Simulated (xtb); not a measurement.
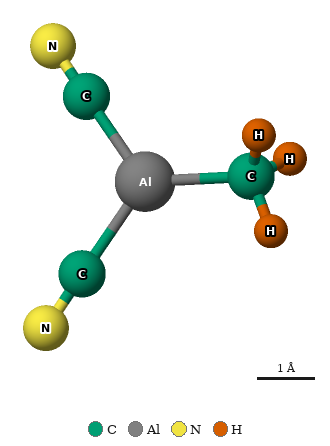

Figure 1. The starting structure (ball-and-stick view, seen at a tilt). Sticks mark near contacts. Bond lengths as drawn: Al–C 1.97 to 1.98 Å, C–H 1.10 Å and C–N 1.15 Å.

**Run report: C$_{3}$H$_{3}$AlN$_{2}$, geometry relaxation (part 1 of 3)**

System: C$_{3}$H$_{3}$AlN$_{2}$, SMILES [CH3][Al]([C]#N)[C]#N.
Method: GFN2-xTB, ALPB solvent ch2cl2 (xtb 6.7.1 later snapshot).

The geometry was optimised with GFN2-xTB.

**Input (geom.xyz)**
```
9
start
C     -1.06688    -0.81618     0.88140
Al     0.24143     0.19133    -0.20249
C      2.00637    -0.49955    -0.75752
N      3.03327    -0.91533    -1.07433
C     -0.01546     2.02452    -0.88831
N     -0.18002     3.09517    -1.28137
H     -0.68898    -1.81284     1.14213
H     -2.02023    -0.95993     0.35807
H     -1.30950    -0.30720     1.82242
```

**File input.inp**
```
$gbsa
   gbsagrid=normal
$end
```

Command:
```bash
xtb geom.xyz -o -c 0 -I input.inp --alpb ch2cl2 > geom.out 2> xtb.err
```

**Output**
```
* xtb version 6.7.1
   ID    Z sym.   atoms
    1    6 C      1, 3, 5
    2   13 Al     2
    3    7 N      4, 6
    4    1 H      7-9

           -------------------------------------------------
          |                Calculation Setup                |
           -------------------------------------------------

          program call               : xtb geom.xyz -o -c 0 -I input.inp --alpb ch2cl2
          coordinate file            : geom.xyz
          omp threads                :                     1

           -------------------------------------------------
          |                 G F N 2 - x T B                 |
           -------------------------------------------------

      * Hamiltonian:
        H0-scaling (s, p, d)           1.850000    2.230000    2.230000
        zeta-weighting                 0.500000
      * Dispersion:
        s8                             2.700000
        a1                             0.520000
        a2                             5.000000
        s9                             5.000000
      * Repulsion:
        kExp                           1.500000    1.000000
        rExp                           1.000000
      * Coulomb:
        alpha                          2.000000
        third order                    shell-resolved
        anisotropic                    true
        a3                             3.000000
        a5                             4.000000
        cn-shift                       1.200000
        cn-exp                         4.000000
        max-rad                        5.000000

      * Solvation model:               ALPB
        Solvent                        ch2cl2
        Parameter file                 internal GFN2-xTB/ALPB
        Dielectric constant                8.9300E+00
        Reference state                gsolv [1 M gas/solution]
        Free energy shift                  4.1487E-03 Eh       2.6033E+00 kcal/mol
        Temperature                        2.9815E+02 K
        Density                            1.3300E+00 kg/L
        Solvent mass                       8.4930E+01 g/mol
        Interaction kernel             P16
        Born radius scaling (c1)           1.5691E+00
        Born radii integrator          GBOBC
        Born offset                        0.0000E+00 a0       0.0000E+00 AA
        H-bond correction              false
        Ion screening                  false
        Surface tension                    1.0000E-05 Eh       1.5569E+01 dyn/cm
        Grid points                               230 per atom

          ...................................................
          :                      SETUP                      :
          :.................................................:
          :  # basis functions                  33          :
          :  # atomic orbitals                  32          :
          :  # shells                           16          :
          :  # electrons                        28          :
          :  max. iterations                   250          :
          :  Hamiltonian                  GFN2-xTB          :
          :  restarted?                      false          :
          :  GBSA solvation                   true          :
          :  PC potential                    false          :
          :  electronic temp.          300.0000000     K    :
          :  accuracy                    1.0000000          :
          :  -> integral cutoff          0.2500000E+02      :
          :  -> integral neglect         0.1000000E-07      :
          :  -> SCF convergence          0.1000000E-05 Eh   :
          :  -> wf. convergence          0.1000000E-03 e    :
          :  Broyden damping             0.4000000          :
          :  net charge                          0          :
          :  unpaired electrons                  0          :
          ...................................................

 iter      E             dE          RMSdq      gap      omega  full diag
   1    -14.9389066 -0.149389E+02  0.199E+01    3.54       0.0  T
   2    -14.9427082 -0.380156E-02  0.113E+01    3.82       1.0  T
   3    -14.5850051  0.357703E+00  0.926E+00    3.27       1.0  T
   4    -15.0252090 -0.440204E+00  0.721E-01    3.62       1.0  T
   5    -15.0259367 -0.727769E-03  0.487E-01    3.58       1.0  T
   6    -15.0260724 -0.135698E-03  0.306E-01    3.57       1.0  T
   7    -15.0261758 -0.103406E-03  0.145E-01    3.57       1.0  T
   8    -15.0261693  0.654109E-05  0.701E-02    3.58       1.0  T
   9    -15.0261930 -0.237317E-04  0.114E-02    3.58       2.9  T
  10    -15.0261931 -0.556499E-07  0.749E-03    3.58       4.5  T
  11    -15.0261932 -0.621521E-07  0.451E-03    3.58       7.4  T
  12    -15.0261932 -0.200827E-07  0.141E-03    3.58      23.6  T
  13    -15.0261932 -0.121752E-07  0.334E-04    3.58      99.7  T
  14    -15.0261932 -0.573907E-09  0.929E-05    3.58     358.7  T

   *** convergence criteria satisfied after 14 iterations ***

         #    Occupation            Energy/Eh            Energy/eV
      -------------------------------------------------------------
         1        2.0000           -0.6496396             -17.6776
       ...           ...                  ...                  ...
         8        2.0000           -0.4893321             -13.3154
         9        2.0000           -0.4884356             -13.2910
        10        2.0000           -0.4827761             -13.1370
        11        2.0000           -0.4819018             -13.1132
        12        2.0000           -0.4541919             -12.3592
        13        2.0000           -0.4118464             -11.2069
        14        2.0000           -0.4095359             -11.1440 (HOMO)
        15                         -0.2780972              -7.5674 (LUMO)
        16                         -0.2739256              -7.4539
        17                         -0.2584007              -7.0314
        18                         -0.2518576              -6.8534
        19                         -0.2371413              -6.4529
       ...                                ...                  ...
        32                          0.9626035              26.1938
      -------------------------------------------------------------
                  HL-Gap            0.1314387 Eh            3.5766 eV
             Fermi-level           -0.3438166 Eh           -9.3557 eV

 SCC (total)                   0 d,  0 h,  0 min,  0.006 sec
 SCC setup                      ...        0 min,  0.000 sec (  3.409%)
 Dispersion                     ...        0 min,  0.000 sec (  0.807%)
 classical contributions        ...        0 min,  0.000 sec (  0.121%)
 integral evaluation            ...        0 min,  0.001 sec ( 12.608%)
 iterations                     ...        0 min,  0.003 sec ( 59.574%)
 molecular gradient             ...        0 min,  0.001 sec ( 22.144%)
 printout                       ...        0 min,  0.000 sec (  1.115%)

         :::::::::::::::::::::::::::::::::::::::::::::::::::::
         ::                     SUMMARY                     ::
         :::::::::::::::::::::::::::::::::::::::::::::::::::::
         :: total energy             -14.752091530064 Eh    ::
         :: w/o Gsasa/hb/shift       -14.739667282146 Eh    ::
         :: gradient norm              0.008728817005 Eh/a0 ::
         :: HOMO-LUMO gap              3.576629011819 eV    ::
         ::.................................................::
         :: SCC energy               -15.026181525515 Eh    ::
         :: -> isotropic ES            0.039985072601 Eh    ::
         :: -> anisotropic ES          0.003593189165 Eh    ::
         :: -> anisotropic XC          0.024652489969 Eh    ::
         :: -> dispersion             -0.004380568011 Eh    ::
         :: -> Gsolv                  -0.017623872633 Eh    ::
         ::    -> Gelec               -0.005199624715 Eh    ::
         ::    -> Gsasa               -0.016572945279 Eh    ::
         ::    -> Ghb                  0.000000000000 Eh    ::
         ::    -> Gshift               0.004148697361 Eh    ::
         :: repulsion energy           0.274089995451 Eh    ::
         :: add. restraining           0.000000000000 Eh    ::
         :: total charge              -0.000000000000 e     ::
         :::::::::::::::::::::::::::::::::::::::::::::::::::::

      -----------------------------------------------------------
     |                   =====================                   |
     |                        A N C O P T                        |
     |                   =====================                   |
     |               Approximate Normal Coordinate               |
     |                Rational Function Optimizer                |
      -----------------------------------------------------------

          ...................................................
          :                      SETUP                      :
          :.................................................:
          :   optimization level            normal          :
          :   max. optcycles                   200          :
          :   ANC micro-cycles                  20          :
          :   degrees of freedom                21          :
          :.................................................:
          :   RF solver                   davidson          :
          :   write xtbopt.log                true          :
          :   linear?                        false          :
          :   energy convergence         0.5000000E-05 Eh   :
          :   grad. convergence          0.1000000E-02 Eh/α :
          :   maximum RF displ.          1.0000000          :
          :   Hlow (freq-cutoff)         0.1000000E-01      :
          :   Hmax (freq-cutoff)         5.0000000          :
          :   S6 in model hess.         20.0000000          :
          ...................................................

generating ANC from exact Hessian ...
Using Lindh-Hessian (1995)
 Shifting diagonal of input Hessian by    1.0330498931716576E-002
 Lowest  eigenvalues of input Hessian
    0.010000    0.010313    0.000000    0.000000    0.000000    0.000000
    0.000000    0.000000    0.012857    0.013050    0.013218    0.013512
    0.036945    0.042310    0.061734    0.117102    0.118121    0.140375
 Highest eigenvalues
    0.416188    0.827965    1.025421    1.036960    2.256641    2.264186

........................................................................
.............................. CYCLE    1 ..............................
........................................................................

 iter      E             dE          RMSdq      gap      omega  full diag
   1    -15.0261932 -0.150262E+02  0.145E-05    3.58       0.0  T
   2    -15.0261932 -0.479616E-13  0.976E-06    3.58    3414.0  T
   3    -15.0261932 -0.316192E-12  0.586E-06    3.58    5684.2  T
     SCC iter.                  ...        0 min,  0.001 sec
     gradient                   ...        0 min,  0.001 sec
 * total energy  :   -14.7520915 Eh     change       -0.5249134E-10 Eh
   gradient norm :     0.0087288 Eh/α   predicted     0.0000000E+00 (-100.00%)
   displ. norm   :     0.0927056 α      lambda       -0.3082008E-03
   maximum displ.:     0.0865575 α      in ANC's #5, #14, #4, ...

........................................................................
.............................. CYCLE    2 ..............................
........................................................................

 iter      E             dE          RMSdq      gap      omega  full diag
   1    -15.0241626 -0.150242E+02  0.423E-01    3.57       0.0  T
   2    -15.0241871 -0.244914E-04  0.334E-01    3.59       1.0  T
   3    -15.0241732  0.138992E-04  0.101E-01    3.60       1.0  T
   4    -15.0241674  0.580635E-05  0.101E-01    3.59       1.0  T
   5    -15.0241921 -0.247508E-04  0.263E-02    3.60       1.3  T
   6    -15.0241924 -0.292974E-06  0.762E-03    3.60       4.4  T
   7    -15.0241925 -0.949659E-07  0.577E-03    3.60       5.8  T
   8    -15.0241926 -0.346531E-07  0.579E-04    3.60      57.5  T
   9    -15.0241926 -0.325233E-10  0.135E-04    3.60     247.3  T
     SCC iter.                  ...        0 min,  0.002 sec
     gradient                   ...        0 min,  0.001 sec
 * total energy  :   -14.7523035 Eh     change       -0.2119666E-03 Eh
   gradient norm :     0.0033289 Eh/α   predicted    -0.1554240E-03 ( -26.68%)
   displ. norm   :     0.1106789 α      lambda       -0.1262952E-03
   maximum displ.:     0.0993412 α      in ANC's #5, #4, #14, ...

........................................................................
.............................. CYCLE    3 ..............................
........................................................................

 iter      E             dE          RMSdq      gap      omega  full diag
   1    -15.0238584 -0.150239E+02  0.510E-01    3.59       0.0  T
   2    -15.0238884 -0.299857E-04  0.388E-01    3.60       1.0  T
   3    -15.0238604  0.280726E-04  0.960E-02    3.61       1.0  T
   4    -15.0238637 -0.331657E-05  0.114E-01    3.60       1.0  T
   5    -15.0238943 -0.306158E-04  0.285E-02    3.61       1.2  T
   6    -15.0238947 -0.374532E-06  0.953E-03    3.60       3.5  T
   7    -15.0238949 -0.230413E-06  0.483E-03    3.60       6.9  T
   8    -15.0238949 -0.244787E-07  0.825E-04    3.60      40.4  T
   9    -15.0238949 -0.464624E-09  0.293E-04    3.60     113.6  T
     SCC iter.                  ...        0 min,  0.002 sec
     gradient                   ...        0 min,  0.001 sec
 * total energy  :   -14.7523581 Eh     change       -0.5464046E-04 Eh
   gradient norm :     0.0021572 Eh/α   predicted    -0.6392037E-04 (  16.98%)
   displ. norm   :     0.0740453 α      lambda       -0.8333802E-04
   maximum displ.:     0.0603604 α      in ANC's #5, #4, #1, ...

........................................................................
.............................. CYCLE    4 ..............................
........................................................................

 iter      E             dE          RMSdq      gap      omega  full diag
   1    -15.0237798 -0.150238E+02  0.455E-01    3.60       0.0  T
   2    -15.0238578 -0.780232E-04  0.269E-01    3.60       1.0  T
   3    -15.0238578  0.442744E-07  0.111E-01    3.60       1.0  T
   4    -15.0238462  0.115768E-04  0.788E-02    3.60       1.0  T
   5    -15.0238612 -0.150559E-04  0.155E-02    3.60       2.2  T
   6    -15.0238611  0.156144E-06  0.121E-02    3.60       2.7  T
   7    -15.0238614 -0.324400E-06  0.311E-03    3.60      10.7  T
   8    -15.0238614 -0.101573E-07  0.657E-04    3.60      50.7  T
   9    -15.0238614  0.903739E-10  0.392E-04    3.60      85.0  T
     SCC iter.                  ...        0 min,  0.002 sec
     gradient                   ...        0 min,  0.001 sec
 * total energy  :   -14.7523256 Eh     change        0.3255372E-04 Eh
   gradient norm :     0.0039279 Eh/α   predicted    -0.4189810E-04 (-228.70%)
   displ. norm   :     0.0413792 α      lambda       -0.1038806E-03
   maximum displ.:     0.0290793 α      in ANC's #5, #4, #1, ...

........................................................................
.............................. CYCLE    5 ..............................
........................................................................

 iter      E             dE          RMSdq      gap      omega  full diag
   1    -15.0239276 -0.150239E+02  0.281E-01    3.60       0.0  T
   2    -15.0239595 -0.319007E-04  0.165E-01    3.60       1.0  T
   3    -15.0239593  0.261618E-06  0.705E-02    3.60       1.0  T
   4    -15.0239527  0.663378E-05  0.522E-02    3.60       1.0  T
   5    -15.0239610 -0.833882E-05  0.956E-03    3.60       3.5  T
   6    -15.0239609  0.806665E-07  0.710E-03    3.60       4.7  T
   7    -15.0239610 -0.120762E-06  0.200E-03    3.60      16.6  T
   8    -15.0239610 -0.317496E-08  0.413E-04    3.60      80.7  T
   9    -15.0239610 -0.138041E-10  0.259E-04    3.60     128.8  T
     SCC iter.                  ...        0 min,  0.002 sec
     gradient                   ...        0 min,  0.001 sec
 * total energy  :   -14.7523795 Eh     change       -0.5389955E-04 Eh
   gradient norm :     0.0007166 Eh/α   predicted    -0.5202847E-04 (  -3.47%)
   displ. norm   :     0.0167851 α      lambda       -0.2729332E-05
   maximum displ.:     0.0153973 α      in ANC's #5, #4, #16, ...

........................................................................
.............................. CYCLE    6 ..............................
........................................................................
```

The xtb run behind this (9 atoms in its input) took 0.06 s (wall time) on one thread of Arm Neoverse V1. The host was shared, so the time is rough.
